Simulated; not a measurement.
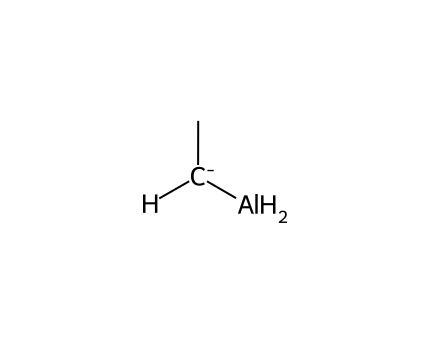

The picture comes from a calculation with the program.

The species has charge −1 and is a spin singlet.

Write the SMILES.

Answer. C[CH-][AlH2]

What is the molecular formula?

Answer. C2H6Al, charge -1.

An optimisation with PBE0-D4/def2-TZVPD gave a structure of which point group?

Answer. Cs.

Timing: the PBE0-D4/def2-TZVPD relaxation behind this (9 atoms in its input) took 46 s on 2 threads of Arm Neoverse V2. The host was shared, so the time is rough. The program was a development build.
